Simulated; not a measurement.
# C2H4BO (charge +1): molecular dynamics, part 2 of 2

Aim: follow the molecule's vibrations and see whether its bonds hold. The start is relaxed first. Runs: 250 steps of 0.5 fs at constant energy, with velocities drawn for 200 K; 250 steps of 0.5 fs under a Langevin thermostat at 500 K. SMILES of the start: BC=C=[OH+].

RKS BHLYP/6-31G. Earlier steps stand in the parts before.

## 10. Frames and traces

One step in 18; energies are changes from step 0:

```csv
time (fs),T (K),potential energy change (meV/atom)
0.0,438,0.0
9.0,218,24.2
18.0,225,17.5
27.0,192,15.7
36.0,273,15.8
45.0,246,11.5
54.0,150,22.1
63.0,289,22.0
72.0,383,35.4
81.0,471,24.7
90.0,569,21.5
99.0,521,33.8
108.0,713,52.5
117.0,588,58.4
125.0,655,37.6
```

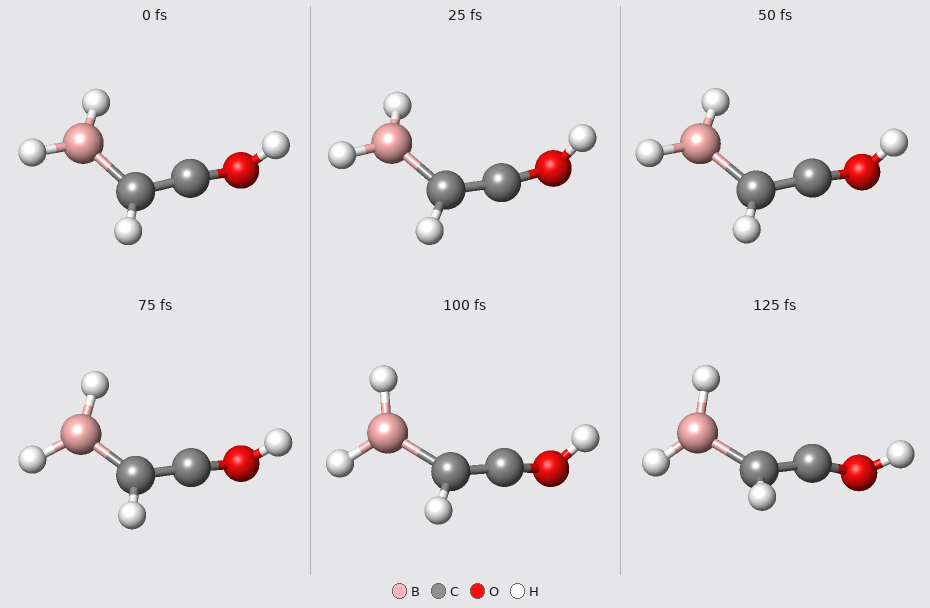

Six frames of the run, seen from a chosen angle. Sticks join atoms within a bonding distance in each frame.

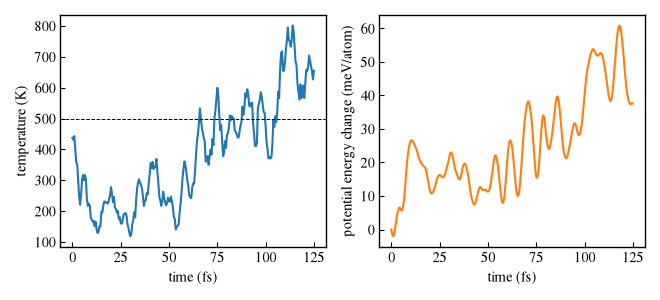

Time series of the run, each on its own scale. The dashed line is the set temperature.

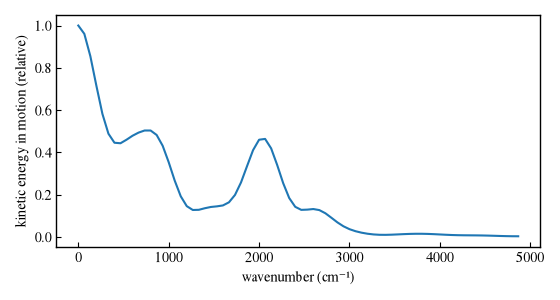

Power spectrum of the mass-weighted velocities; a run of 125 fs resolves no finer than about 530 cm⁻¹.

## 11. Frames from the trajectory

Positions (Å) and forces (eV/Å):

```xyz
8
time_fs=15.5 T=196 dE=0.1581
B    -0.609    1.244   -0.583    0.627   -0.571    0.781
C     0.221    0.395    0.569   -0.885   -1.345   -1.269
C     0.272   -0.881    0.448   -0.176    0.378    0.280
O     0.198   -2.131    0.273    0.898    1.427   -0.551
H    -1.092    0.557   -1.380   -0.419    0.214   -0.605
H    -0.557    2.408   -0.403   -0.204   -0.167   -0.272
H     0.598    1.022    1.322    0.771    0.217    1.117
H     0.905   -2.540   -0.303   -0.611   -0.153    0.519
8
time_fs=31.0 T=157 dE=0.1841
B    -0.593    1.178   -0.581   -0.138    0.538    1.125
C     0.191    0.383    0.564   -0.336   -2.229   -0.832
C     0.246   -0.908    0.478   -0.173    2.752   -0.333
O     0.165   -2.102    0.253    0.114   -1.372   -0.124
H    -1.322    0.773   -1.351   -0.301   -1.168   -0.911
H    -0.602    2.319   -0.442    0.441    0.801    0.127
H     0.586    0.886    1.400    0.508    0.664    0.819
H     0.833   -2.627   -0.245   -0.115    0.015    0.129
8
time_fs=47.0 T=263 dE=0.0953
B    -0.633    1.239   -0.583    1.109   -0.658    0.980
C     0.167    0.386    0.550    0.486   -1.630    0.212
C     0.270   -0.905    0.388   -0.785    2.397    0.446
O     0.042   -2.116    0.304   -0.068    0.200    0.067
H    -1.118    0.648   -1.423   -0.677   -0.436   -0.871
H    -0.523    2.369   -0.458   -0.195    0.910    0.031
H     0.654    0.881    1.407   -0.228   -0.296   -0.623
H     0.584   -2.724   -0.219    0.360   -0.486   -0.242
8
time_fs=62.5 T=290 dE=0.1958
B    -0.585    1.295   -0.596    0.750   -1.607    0.555
C     0.220    0.383    0.482   -0.245    0.464    0.495
C     0.218   -0.890    0.354    0.359    3.201    0.376
O     0.043   -2.077    0.341   -0.984   -2.170   -0.073
H    -0.954    0.759   -1.524   -0.414   -0.731   -1.071
H    -0.796    2.385   -0.468   -0.022    1.667    0.714
H     0.674    0.827    1.387   -0.041   -0.229   -0.739
H     0.495   -2.733   -0.200    0.597   -0.595   -0.257
8
time_fs=78.0 T=378 dE=0.2574
B    -0.521    1.351   -0.623    1.021   -2.376   -0.633
C     0.249    0.436    0.392    0.774   -0.829    0.796
C     0.226   -0.839    0.294    0.298    2.622    0.205
O     0.007   -2.028    0.283    0.342   -2.699   -0.204
H    -0.625    0.901   -1.673   -0.355    0.197   -0.882
H    -0.910    2.243   -0.140   -1.168    2.734    0.827
H     0.794    0.863    1.241   -0.303   -0.041   -0.201
H     0.653   -2.705   -0.064   -0.608    0.392    0.092
8
time_fs=94.0 T=454 dE=0.2432
B    -0.482    1.492   -0.636    0.774   -1.260    0.725
C     0.322    0.505    0.376    0.058   -2.235    0.119
C     0.281   -0.809    0.334   -0.415    2.408    0.037
O    -0.080   -2.010    0.367    0.853    0.203   -0.741
H    -0.488    1.380   -1.771    0.093   -0.240   -0.939
H    -1.031    2.267   -0.031   -0.782    1.264    0.631
H     0.866    1.034    1.181   -0.179   -0.547   -0.476
H     0.417   -2.691   -0.174   -0.402    0.407    0.644
8
time_fs=109.5 T=655 dE=0.4096
B    -0.494    1.648   -0.539    1.720   -2.870   -1.656
C     0.335    0.550    0.336   -0.515    1.421    0.912
C     0.257   -0.708    0.365   -0.223    0.843   -0.903
O    -0.113   -1.859    0.486   -0.968   -1.037    0.668
H    -0.400    1.459   -1.694   -0.011    0.144   -0.157
H    -1.132    2.443   -0.132   -1.161    1.763    1.526
H     0.875    0.978    1.174    0.478    0.244   -0.019
H     0.132   -2.655    0.007    0.680   -0.508   -0.372
8
time_fs=125.0 T=655 dE=0.3005
B    -0.468    1.743   -0.510    1.411   -2.116   -0.920
C     0.354    0.730    0.429   -0.422   -1.621   -0.987
C     0.189   -0.552    0.356    0.514    0.735    0.725
O    -0.145   -1.717    0.613   -0.337    0.185    0.335
H    -0.453    1.445   -1.654   -0.291    0.377    0.084
H    -0.969    2.568    0.024   -1.039    1.895    0.870
H     1.178    1.030    1.057    0.042    0.460    0.382
H     0.254   -2.550    0.303    0.123    0.087   -0.489
```

On run 2: Against a set 500 K the second half averages 528 K, going from 290 to 655 K over that half. The bonding pattern survives the run.

## 12. What came out

This closing draws on all 2 parts.

```
                                 quantity                                    value
                  relaxation of the start                  6 moves, 0.037 eV lower
                            run 1: length                      250 steps of 0.5 fs
  run 1: temperature, first and last step                            200 and 135 K
          run 1: temperature, second half             mean 100 K, from 57 to 135 K
     run 1: potential energy, second half  +10 meV/atom from this run's first step
run 1: largest change of the total energy                            0.05 meV/atom
            run 1: bonds formed or broken                                        0
                            run 2: length                      250 steps of 0.5 fs
  run 2: temperature, first and last step                            438 and 655 K
          run 2: temperature, second half            mean 528 K, from 289 to 801 K
     run 2: potential energy, second half  +36 meV/atom from this run's first step
            run 2: bonds formed or broken                                        0
```

Mean temperatures of the second halves: 100 K, 528 K. No bond formed or broke in any run. A run of 125 fs with 8 atoms shows the motion but fixes no equilibrium value. The nuclei move classically, without zero-point motion, which matters most for hydrogen. The basis is very small, so the numbers are rough.

Wall time of the runs with 8 atoms in the input: BHLYP/6-31G relaxation, 12 s; BHLYP/6-31G dynamics (2 runs), 4.6 to 4.7 min each. They ran on one thread of Arm Neoverse V1. Launch command: `dft run input.yaml --threads 1 --pin off --max-ram 2048MiB --backend cpu --events-out ev --progress --plain --runs-dir out`. The times give a sense of scale, and aren't a controlled comparison. The hosts were shared, and the program was a development build.
